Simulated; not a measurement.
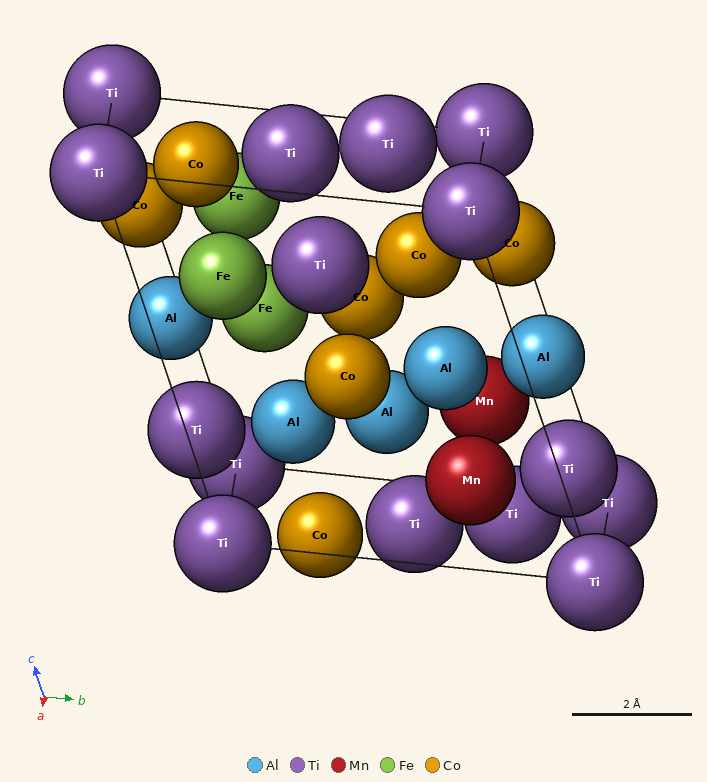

Fig. 1: The structure as given in the input (spheres-only view of the cell of the calculation, seen at an oblique angle). An atom can appear more than once, as a periodic image.

# Geometry relaxation of Ti₅MnAl₄Fe₂Co₄ (part 1 of 4)

The run: geometry relaxation of Ti₅MnAl₄Fe₂Co₄ (P1, 16 atoms in the cell). Method and program: DFT r2SCAN, scalar-relativistic, plane waves, PAW.

The structure was built on a prototype by a generator; it need not be a known phase. The run did not end well. It belongs to a series of runs on one base structure; here: elements placed on the fcc lattice with like neighbours.

Input
```yaml
crystal:
  lattice:
    - [-3.86474918, 3.86474918, -3.86474918]
    - [3.86474918, 3.86474918, 3.86474918]
    - [3.86474918, -3.86474918, -3.86474918]
  atoms:
    - { symbol: Al, position: [0.5010805764, 0.0071627981, 0.5025105199] }
    - { symbol: Al, position: [0.4967596587, 0.2506090495, 0.2473979606] }
    - { symbol: Al, position: [0.7535970393, 0.753740011, 0.499084378] }
    - { symbol: Al, position: [0.2467393982, 0.4926462389, 0.2455798773] }
    - { symbol: Ti, position: [0.7470937724, 0.5001557212, 0.7491000918] }
    - { symbol: Ti, position: [0.749126581, 0.0022235402, 0.253267899] }
    - { symbol: Ti, position: [0.0029982512, 0.9975328614, 0.0006734277] }
    - { symbol: Ti, position: [0.5009448513, 0.4939518149, 0.9974096417] }
    - { symbol: Ti, position: [0.2478816805, 0.7465955182, 0.9955513159] }
    - { symbol: Mn, position: [0.9983403732, 0.7460376078, 0.2485649972], spin: -4.0 }
    - { symbol: Fe, position: [0.9930835199, 0.2460054027, 0.7464386824], spin: 4.0 }
    - { symbol: Fe, position: [0.2483706283, 0.2492492732, 0.5001500483], spin: 4.0 }
    - { symbol: Co, position: [0.2484554519, 0.9988231448, 0.7532347143], spin: 3.0 }
    - { symbol: Co, position: [0.5006668197, 0.75561779, 0.7499080364], spin: 3.0 }
    - { symbol: Co, position: [0.0022875027, 0.500593486, 0.5035490452], spin: 3.0 }
    - { symbol: Co, position: [0.7533763548, 0.2488004776, 0.9961548724], spin: 3.0 }
  symmetry: { detect: false }
basis:
  ecutwfc: 500
kpoints:
  mp_grid: { grid: [3, 3, 3], shift: [0.0, 0.0, 0.0] }
hamiltonian:
  xc: r2scan
scf:
  occupations: { method: gaussian, width: 0.1 }
  lower_state_search: "off"
output:
  forces: true
  stress: true
  eigenvalues: true
  populations: true
magnetization:
  spin_polarized: true
relax:
  adjacent_minimum: "off"
  f_tol: 0.04
  max_steps: 50
  cell: { stress_tol: 0.3 }
```

Run on 4 threads of Arm Neoverse V2, 24 GiB of memory available, shared host.

Launched with:
```bash
dft run input.yaml --threads 4 --pin off --max-ram 9216MiB --backend cpu --events-out ev --progress --plain --runs-dir out
```

Log
```
Engine: dft, aarch64-unknown-linux-gnu
Pseudopotentials: kind: paw
Pseudopotential: Al, paw, valence charge 3, recommended cutoff 500 eV (meta_gga), Al.paw
Pseudopotential: Ti, paw, valence charge 12, recommended cutoff 500 eV (meta_gga), Ti.paw
Pseudopotential: Mn, paw, valence charge 15, recommended cutoff 500 eV (meta_gga), Mn.paw
Pseudopotential: Fe, paw, valence charge 16, recommended cutoff 500 eV (meta_gga), Fe.paw
Pseudopotential: Co, paw, valence charge 17, recommended cutoff 500 eV (meta_gga), Co.paw
Functional definition: r2SCAN
  parameter k0 = 0.174
  parameter k1 = 0.065
  parameter a1 = 4.9479
  exchange = r2scan_x(k0 = k0, k1 = k1, a1 = a1)
  correlation = r2scan_c
Crystal: 16 atoms, lattice volume = 230.900 Å³
Basis set: ecut = 500 eV, 5895 PW (Γ), exchange–correlation on 200×200×200 points (64 copies of the dense FFT grid, shifted against one another)
Bands: 127, of which v1, the nominal top of the filled ones, is band 94 counted from 1 (93 counted from 0)
Symmetry: 1 space group operations
k-points: 14 of 27 (time reversal used)
Non-local potential: Al, projectors of the file, l = 0: 2, l = 1: 2, l = 2: 1
Non-local potential: Ti, projectors of the file, l = 0: 3, l = 1: 2, l = 2: 3, l = 3: 1
Non-local potential: Mn, projectors of the file, l = 0: 3, l = 1: 2, l = 2: 3, l = 3: 1
Non-local potential: Fe, projectors of the file, l = 0: 3, l = 1: 2, l = 2: 3, l = 3: 1
Non-local potential: Co, projectors of the file, l = 0: 3, l = 1: 2, l = 2: 3, l = 3: 1
PAW form: soft (Blöchl's): semilocal exchange-correlation on the pseudo side does not see the compensation charge
PAW frozen core: Al, regenerated for the run's functional (the file was generated under x = pbe(κ = 0.804, μ = 0.2195149727645171), c = pbe(β = 0.06672455060314922))
PAW frozen core: Ti, regenerated for the run's functional (the file was generated under x = pbe(κ = 0.804, μ = 0.2195149727645171), c = pbe(β = 0.06672455060314922))
PAW frozen core: Mn, regenerated for the run's functional (the file was generated under x = pbe(κ = 0.804, μ = 0.2195149727645171), c = pbe(β = 0.06672455060314922))
PAW frozen core: Fe, regenerated for the run's functional (the file was generated under x = pbe(κ = 0.804, μ = 0.2195149727645171), c = pbe(β = 0.06672455060314922))
PAW frozen core: Co, regenerated for the run's functional (the file was generated under x = pbe(κ = 0.804, μ = 0.2195149727645171), c = pbe(β = 0.06672455060314922))
PAW one-centre angular grid: Al, 302 points (default); XC on 160 Gauss nodes
PAW one-centre angular grid: Ti, 590 points (default); XC on 160 Gauss nodes
PAW one-centre angular grid: Mn, 590 points (default); XC on 160 Gauss nodes
PAW one-centre angular grid: Fe, 590 points (default); XC on 160 Gauss nodes
PAW one-centre angular grid: Co, 590 points (default); XC on 160 Gauss nodes
Initial density: superposition of atomic densities (chi_scale 0.1, normalization cell)
Starting moments: Σ|m| = 24 μB on 7 of 16 sites
Initial wavefunctions: pseudopotential atomic-orbital guess
Functional: x = r2scan, c = r2scan; τ floored in thin density (d = 2e-4 eV/Å³)
SCF iter   1: F=-48077.199656 eV  HF=-48084.499352 eV  |F-HF|=7.30e0  |Δ(HF+E_count)|=         —  Δρ=7.50e-2 (↑5.54e-2 ↓7.50e-2)  dr2=1.25e1  dr2_τ=1.75e-1  dr2_m=6.99e0  M=9.385 μB ∫|m|=19.027 μB  β_m=0.30  ethr=3.10e-3  ⟨swp⟩=6.0  Hψ=12426  notcnv=0  defer=11
preconditioner: auto → Kerker (q_TF=auto, 2.634 Å⁻¹)  [metal: Δε(μ)=0.002 eV  Ē_g=5.643 eV  σ=0.100 eV  W_gap=0.01  n_scr=78 (ndim 8)  ℏωp=23.3 eV  f_vac=0.000  D(μ)=16.01/eV (n_scr^D=176)]
spin=Collinear: Kerker preconditioning applied to the charge; magnetization (m = ρ↑ − ρ↓) channel mixes plain (no charge-response kernel on spin).
SCF iter   2: F=-48069.477273 eV  HF=-48084.969790 eV  |F-HF|=1.55e1  |Δ(HF+E_count)|=   4.70e-1  Δρ=6.40e-2 (↑5.74e-2 ↓6.40e-2)  dr2=1.96e1  dr2_τ=1.92e-1  dr2_m=3.51e0  M=10.263 μB ∫|m|=20.751 μB  β_m=0.30  ethr=3.10e-3  ⟨swp⟩=2.7  Hψ=6521  notcnv=0  defer=578  κ⁻¹=1.0e0(r=1)
SCF iter   3: F=-48084.009872 eV  HF=-48084.641371 eV  |F-HF|=6.31e-1  |Δ(HF+E_count)|=   3.28e-1  Δρ=4.83e-2 (↑4.83e-2 ↓4.58e-2)  dr2=3.17e0  dr2_τ=1.54e-1  dr2_m=4.24e0  M=9.464 μB ∫|m|=20.317 μB  β_m=0.30  ethr=3.10e-3  ⟨swp⟩=2.5  Hψ=4323  notcnv=0  defer=578  κ⁻¹=1.3e-2(r=2)
SCF iter   4: F=-48084.117410 eV  HF=-48085.190545 eV  |F-HF|=1.07e0  |Δ(HF+E_count)|=   5.49e-1  Δρ=4.87e-2 (↑3.49e-2 ↓4.87e-2)  dr2=2.67e0  dr2_τ=9.12e-2  dr2_m=3.31e0  M=8.839 μB ∫|m|=19.752 μB  β_m=0.96  ethr=1.69e-3  ⟨swp⟩=2.0  Hψ=4234  notcnv=0  defer=577
Mixer restart at iter 4: flushing history
spin-set hold released at iteration 4 (the charge has settled, or the pull on large starting moments outlasts its swing): the magnetisation degrees of freedom join the quasi-Newton model from the next iteration; the mixer history was flushed
SCF iter   5: F=-48082.599363 eV  HF=-48085.516295 eV  |F-HF|=2.92e0  |Δ(HF+E_count)|=   3.26e-1  Δρ=3.64e-2 (↑9.30e-3 ↓3.64e-2)  dr2=4.30e0  dr2_τ=1.59e-2  dr2_m=6.36e-1  M=8.470 μB ∫|m|=19.874 μB  β_m=1.20  ethr=1.43e-3  ⟨swp⟩=2.3  Hψ=5235  notcnv=0  defer=579  κ⁻¹=1.0e0(r=1)
SCF iter   6: F=-48084.962759 eV  HF=-48085.400068 eV  |F-HF|=4.37e-1  |Δ(HF+E_count)|=   1.16e-1  Δρ=1.92e-2 (↑7.28e-3 ↓1.92e-2)  dr2=1.60e0  dr2_τ=4.74e-3  dr2_m=1.59e-1  M=8.185 μB ∫|m|=19.723 μB  β_m=1.20  ethr=1.43e-3  ⟨swp⟩=2.5  Hψ=4279  notcnv=0  defer=582  κ⁻¹=8.7e-2(r=2)
SCF iter   7: F=-48085.647101 eV  HF=-48085.722695 eV  |F-HF|=7.56e-2  |Δ(HF+E_count)|=   3.23e-1  Δρ=8.30e-3 (↑6.20e-3 ↓8.30e-3)  dr2=7.04e-1  dr2_τ=1.53e-3  dr2_m=2.76e-2  M=8.188 μB ∫|m|=19.697 μB  β_m=1.20  ethr=8.55e-4  ⟨swp⟩=2.0  Hψ=3586  notcnv=0  defer=582  κ⁻¹=1.1e-2(r=3)
SCF iter   8: F=-48085.792212 eV  HF=-48085.970755 eV  |F-HF|=1.79e-1  |Δ(HF+E_count)|=   2.48e-1  Δρ=8.11e-3 (↑4.80e-3 ↓8.11e-3)  dr2=4.63e-1  dr2_τ=1.18e-3  dr2_m=2.93e-2  M=8.101 μB ∫|m|=19.469 μB  β_m=1.20  ethr=3.77e-4  ⟨swp⟩=2.0  Hψ=4895  notcnv=0  defer=582  κ⁻¹=5.7e-3(r=4)
SCF iter   9: F=-48086.089919 eV  HF=-48086.121344 eV  |F-HF|=3.14e-2  |Δ(HF+E_count)|=   1.51e-1  Δρ=5.34e-3 (↑2.40e-3 ↓5.34e-3)  dr2=8.10e-2  dr2_τ=4.88e-4  dr2_m=2.03e-2  M=7.876 μB ∫|m|=18.835 μB  β_m=1.20  ethr=2.48e-4  ⟨swp⟩=2.3  Hψ=6553  notcnv=0  defer=583  κ⁻¹=2.8e-3(r=5)
SCF iter  10: F=-48086.140830 eV  HF=-48086.136102 eV  |F-HF|=4.73e-3  |Δ(HF+E_count)|=   1.48e-2  Δρ=2.65e-3 (↑2.13e-3 ↓2.65e-3)  dr2=3.13e-2  dr2_τ=2.51e-4  dr2_m=2.41e-3  M=7.900 μB ∫|m|=18.695 μB  β_m=1.20  ethr=4.33e-5  ⟨swp⟩=1.8  Hψ=4328  notcnv=0  defer=581  κ⁻¹=4.6e-4(r=6)
SCF iter  11: F=-48086.157198 eV  HF=-48086.155132 eV  |F-HF|=2.07e-3  |Δ(HF+E_count)|=   1.90e-2  Δρ=2.56e-3 (↑1.24e-3 ↓2.56e-3)  dr2=2.13e-2  dr2_τ=1.29e-4  dr2_m=2.15e-3  M=7.912 μB ∫|m|=18.557 μB  β_m=1.20  ethr=1.67e-5  ⟨swp⟩=2.0  Hψ=4574  notcnv=0  defer=581  κ⁻¹=4.5e-4(r=7)
SCF iter  12: F=-48086.171058 eV  HF=-48086.164278 eV  |F-HF|=6.78e-3  |Δ(HF+E_count)|=   9.15e-3  Δρ=1.65e-3 (↑1.05e-3 ↓1.65e-3)  dr2=1.04e-2  dr2_τ=7.83e-5  dr2_m=5.10e-4  M=7.925 μB ∫|m|=18.536 μB  β_m=1.20  ethr=1.14e-5  ⟨swp⟩=1.5  Hψ=3441  notcnv=0  defer=581  κ⁻¹=8.7e-5(r=8)
SCF iter  13: F=-48086.183602 eV  HF=-48086.177131 eV  |F-HF|=6.47e-3  |Δ(HF+E_count)|=   1.29e-2  Δρ=1.46e-3 (↑8.82e-4 ↓1.46e-3)  dr2=5.22e-3  dr2_τ=5.35e-5  dr2_m=4.41e-4  M=7.970 μB ∫|m|=18.578 μB  β_m=1.20  ethr=5.58e-6  ⟨swp⟩=2.0  Hψ=4190  notcnv=0  defer=581  κ⁻¹=1.2e-4(r=8)
SCF iter  14: F=-48086.191444 eV  HF=-48086.186689 eV  |F-HF|=4.75e-3  |Δ(HF+E_count)|=   9.56e-3  Δρ=1.17e-3 (↑7.28e-4 ↓1.17e-3)  dr2=3.09e-3  dr2_τ=3.13e-5  dr2_m=2.41e-4  M=7.999 μB ∫|m|=18.606 μB  β_m=1.20  ethr=2.79e-6  ⟨swp⟩=2.0  Hψ=4907  notcnv=0  defer=581  κ⁻¹=2.1e-4(r=8)
SCF iter  15: F=-48086.196985 eV  HF=-48086.193612 eV  |F-HF|=3.37e-3  |Δ(HF+E_count)|=   6.92e-3  Δρ=9.67e-4 (↑6.14e-4 ↓9.67e-4)  dr2=2.19e-3  dr2_τ=2.02e-5  dr2_m=1.61e-4  M=8.030 μB ∫|m|=18.631 μB  β_m=1.20  ethr=1.65e-6  ⟨swp⟩=2.0  Hψ=4953  notcnv=0  defer=581  κ⁻¹=5.5e-4(r=8)
SCF iter  16: F=-48086.201605 eV  HF=-48086.198850 eV  |F-HF|=2.76e-3  |Δ(HF+E_count)|=   5.24e-3  Δρ=7.88e-4 (↑5.13e-4 ↓7.88e-4)  dr2=1.23e-3  dr2_τ=1.54e-5  dr2_m=9.93e-5  M=8.058 μB ∫|m|=18.652 μB  β_m=1.20  ethr=1.17e-6  ⟨swp⟩=2.0  Hψ=4994  notcnv=0  defer=581  κ⁻¹=2.2e-4(r=8)
SCF iter  17: F=-48086.205314 eV  HF=-48086.203590 eV  |F-HF|=1.72e-3  |Δ(HF+E_count)|=   4.74e-3  Δρ=6.05e-4 (↑4.19e-4 ↓6.05e-4)  dr2=8.10e-4  dr2_τ=1.03e-5  dr2_m=4.92e-5  M=8.090 μB ∫|m|=18.666 μB  β_m=1.20  ethr=6.60e-7  ⟨swp⟩=2.0  Hψ=5889  notcnv=0  defer=580  κ⁻¹=5.3e-4(r=8)
SCF iter  18: F=-48086.208699 eV  HF=-48086.208166 eV  |F-HF|=5.33e-4  |Δ(HF+E_count)|=   4.58e-3  Δρ=4.48e-4 (↑2.93e-4 ↓4.48e-4)  dr2=5.36e-4  dr2_τ=5.29e-6  dr2_m=3.02e-5  M=8.133 μB ∫|m|=18.688 μB  β_m=1.20  ethr=4.33e-7  ⟨swp⟩=2.0  Hψ=5800  notcnv=0  defer=580  κ⁻¹=8.3e-4(r=8)
SCF iter  19: F=-48086.209669 eV  HF=-48086.209404 eV  |F-HF|=2.65e-4  |Δ(HF+E_count)|=   1.24e-3  Δρ=2.86e-4 (↑1.84e-4 ↓2.86e-4)  dr2=2.22e-4  dr2_τ=2.18e-6  dr2_m=1.90e-5  M=8.151 μB ∫|m|=18.701 μB  β_m=1.20  ethr=2.87e-7  ⟨swp⟩=2.0  Hψ=5082  notcnv=0  defer=580  κ⁻¹=1.9e-3(r=8)
SCF iter  20: F=-48086.210244 eV  HF=-48086.210113 eV  |F-HF|=1.32e-4  |Δ(HF+E_count)|=   7.08e-4  Δρ=2.24e-4 (↑1.45e-4 ↓2.24e-4)  dr2=1.35e-4  dr2_τ=1.59e-6  dr2_m=1.54e-5  M=8.173 μB ∫|m|=18.724 μB  β_m=1.20  ethr=1.19e-7  ⟨swp⟩=2.0  Hψ=5757  notcnv=0  defer=580  κ⁻¹=3.7e-3(r=8)
SCF iter  21: F=-48086.210334 eV  HF=-48086.210222 eV  |F-HF|=1.12e-4  |Δ(HF+E_count)|=   1.10e-4  Δρ=1.97e-4 (↑1.31e-4 ↓1.97e-4)  dr2=1.05e-4  dr2_τ=1.26e-6  dr2_m=9.28e-6  M=8.175 μB ∫|m|=18.730 μB  β_m=1.20  ethr=7.23e-8  ⟨swp⟩=2.0  Hψ=3936  notcnv=0  defer=580  κ⁻¹=1.1e-2(r=8)
SCF iter  22: F=-48086.210446 eV  HF=-48086.210352 eV  |F-HF|=9.39e-5  |Δ(HF+E_count)|=   1.29e-4  Δρ=1.71e-4 (↑1.17e-4 ↓1.71e-4)  dr2=8.29e-5  dr2_τ=9.44e-7  dr2_m=7.16e-6  M=8.183 μB ∫|m|=18.738 μB  β_m=1.20  ethr=5.59e-8  ⟨swp⟩=2.0  Hψ=5076  notcnv=0  defer=580  κ⁻¹=1.9e-3(r=8)
SCF iter  23: F=-48086.210344 eV  HF=-48086.210303 eV  |F-HF|=4.03e-5  |Δ(HF+E_count)|=   4.82e-5  Δρ=1.04e-4 (↑6.84e-5 ↓1.04e-4)  dr2=3.28e-5  dr2_τ=2.64e-7  dr2_m=2.86e-6  M=8.191 μB ∫|m|=18.754 μB  β_m=1.20  ethr=4.43e-8  ⟨swp⟩=2.0  Hψ=6149  notcnv=0  defer=583  κ⁻¹=1.5e-3(r=8)
SCF iter  24: F=-48086.210393 eV  HF=-48086.210366 eV  |F-HF|=2.77e-5  |Δ(HF+E_count)|=   6.21e-5  Δρ=7.70e-5 (↑5.38e-5 ↓7.70e-5)  dr2=1.69e-5  dr2_τ=1.92e-7  dr2_m=1.37e-6  M=8.194 μB ∫|m|=18.760 μB  β_m=1.20  ethr=1.75e-8  ⟨swp⟩=2.0  Hψ=4878  notcnv=0  defer=583  κ⁻¹=1.7e-3(r=8)
SCF iter  25: F=-48086.210437 eV  HF=-48086.210425 eV  |F-HF|=1.21e-5  |Δ(HF+E_count)|=   5.98e-5  Δρ=6.36e-5 (↑4.11e-5 ↓6.36e-5)  dr2=1.12e-5  dr2_τ=1.27e-7  dr2_m=9.53e-7  M=8.199 μB ∫|m|=18.766 μB  β_m=1.20  ethr=9.06e-9  ⟨swp⟩=2.0  Hψ=5646  notcnv=0  defer=583  κ⁻¹=1.8e-3(r=8)
SCF iter  26: F=-48086.210446 eV  HF=-48086.210437 eV  |F-HF|=9.32e-6  |Δ(HF+E_count)|=   1.17e-5  Δρ=5.25e-5 (↑3.39e-5 ↓5.25e-5)  dr2=6.83e-6  dr2_τ=8.45e-8  dr2_m=6.80e-7  M=8.198 μB ∫|m|=18.768 μB  β_m=1.20  ethr=5.97e-9  ⟨swp⟩=2.0  Hψ=5122  notcnv=0  defer=583  κ⁻¹=3.2e-3(r=8)
SCF iter  27: F=-48086.210461 eV  HF=-48086.210456 eV  |F-HF|=5.03e-6  |Δ(HF+E_count)|=   1.91e-5  Δρ=3.85e-5 (↑2.51e-5 ↓3.85e-5)  dr2=3.74e-6  dr2_τ=4.76e-8  dr2_m=4.52e-7  M=8.201 μB ∫|m|=18.771 μB  β_m=1.20  ethr=3.65e-9  ⟨swp⟩=2.0  Hψ=5632  notcnv=0  defer=583  κ⁻¹=2.5e-3(r=8)
SCF iter  28: F=-48086.210473 eV  HF=-48086.210470 eV  |F-HF|=2.83e-6  |Δ(HF+E_count)|=   1.38e-5  Δρ=2.67e-5 (↑1.99e-5 ↓2.67e-5)  dr2=1.65e-6  dr2_τ=3.20e-8  dr2_m=2.03e-7  M=8.203 μB ∫|m|=18.776 μB  β_m=1.20  ethr=2.00e-9  ⟨swp⟩=2.0  Hψ=5646  notcnv=0  defer=583  κ⁻¹=1.0e-2(r=8)
SCF iter  29: F=-48086.210475 eV  HF=-48086.210472 eV  |F-HF|=2.40e-6  |Δ(HF+E_count)|=   2.18e-6  Δρ=2.23e-5 (↑1.64e-5 ↓2.23e-5)  dr2=1.19e-6  dr2_τ=1.91e-8  dr2_m=1.09e-7  M=8.204 μB ∫|m|=18.777 μB  β_m=1.20  ethr=8.82e-10  ⟨swp⟩=2.0  Hψ=4827  notcnv=0  defer=583  κ⁻¹=4.7e-3(r=8)
SCF iter  30: F=-48086.210478 eV  HF=-48086.210476 eV  |F-HF|=1.42e-6  |Δ(HF+E_count)|=   4.02e-6  Δρ=1.72e-5 (↑1.19e-5 ↓1.72e-5)  dr2=7.25e-7  dr2_τ=8.76e-9  dr2_m=4.62e-8  M=8.205 μB ∫|m|=18.780 μB  β_m=1.20  ethr=6.36e-10  ⟨swp⟩=2.0  Hψ=5646  notcnv=0  defer=583  κ⁻¹=4.5e-3(r=8)
SCF iter  31: F=-48086.210480 eV  HF=-48086.210479 eV  |F-HF|=7.79e-7  |Δ(HF+E_count)|=   2.52e-6  Δρ=1.48e-5 (↑8.94e-6 ↓1.48e-5)  dr2=4.71e-7  dr2_τ=5.25e-9  dr2_m=3.59e-8  M=8.206 μB ∫|m|=18.782 μB  β_m=1.20  ethr=3.88e-10  ⟨swp⟩=2.1  Hψ=5669  notcnv=0  defer=583  κ⁻¹=1.7e-3(r=8)
SCF iter  32: F=-48086.210481 eV  HF=-48086.210480 eV  |F-HF|=3.80e-7  |Δ(HF+E_count)|=   1.60e-6  Δρ=9.49e-6 (↑6.60e-6 ↓9.49e-6)  dr2=1.87e-7  dr2_τ=2.69e-9  dr2_m=1.47e-8  M=8.205 μB ∫|m|=18.782 μB  β_m=1.20  ethr=2.52e-10  ⟨swp⟩=2.0  Hψ=5643  notcnv=0  defer=583  κ⁻¹=1.7e-3(r=8)
SCF iter  33: F=-48086.210481 eV  HF=-48086.210481 eV  |F-HF|=3.02e-7  |Δ(HF+E_count)|=   3.78e-7  Δρ=8.02e-6 (↑5.44e-6 ↓8.02e-6)  dr2=1.12e-7  dr2_τ=1.90e-9  dr2_m=1.31e-8  M=8.205 μB ∫|m|=18.782 μB  β_m=1.20  ethr=9.99e-11  ⟨swp⟩=2.0  Hψ=5143  notcnv=0  defer=583  κ⁻¹=3.3e-3(r=8)
SCF iter  34: F=-48086.210481 eV  HF=-48086.210481 eV  |F-HF|=1.99e-7  |Δ(HF+E_count)|=   4.54e-7  Δρ=6.54e-6 (↑4.42e-6 ↓6.54e-6)  dr2=8.72e-8  dr2_τ=1.20e-9  dr2_m=7.47e-9  M=8.205 μB ∫|m|=18.783 μB  β_m=1.20  ethr=5.35e-11  ⟨swp⟩=10.4  Hψ=14766  notcnv=0  κ⁻¹=3.4e-3(r=8)
SCF iter  35: F=-48086.210482 eV  HF=-48086.210481 eV  |F-HF|=1.50e-7  |Δ(HF+E_count)|=   2.82e-7  Δρ=5.27e-6 (↑3.47e-6 ↓5.27e-6)  dr2=4.79e-8  dr2_τ=7.21e-10  dr2_m=4.70e-9  M=8.204 μB ∫|m|=18.783 μB  β_m=1.20  ethr=4.66e-11  ⟨swp⟩=3.6  Hψ=9196  notcnv=0  κ⁻¹=6.6e-4(r=8)
SCF iter  36: F=-48086.210482 eV  HF=-48086.210482 eV  |F-HF|=1.07e-7  |Δ(HF+E_count)|=   2.30e-7  Δρ=4.77e-6 (↑2.97e-6 ↓4.77e-6)  dr2=3.95e-8  dr2_τ=5.00e-10  dr2_m=3.49e-9  M=8.205 μB ∫|m|=18.783 μB  ethr=2.56e-11  ⟨swp⟩=3.9  Hψ=10038  notcnv=0
SCF 1 converged in 36 iterations: F = -48086.210482 eV  dr2 = 3.95e-8
  greatest PAW one-centre occupation: 1.004 electrons in one spin orbital (limit 2), on the Fe atom at site 11 (counted from 0), in its partial waves of l = 1
```

Run time: the r2SCAN cell relaxation behind this (16 atoms in its input) was stopped at its time limit after 9.9 min of wall time on 4 threads of Arm Neoverse V2. The machine was shared with other jobs. The program was a development build.
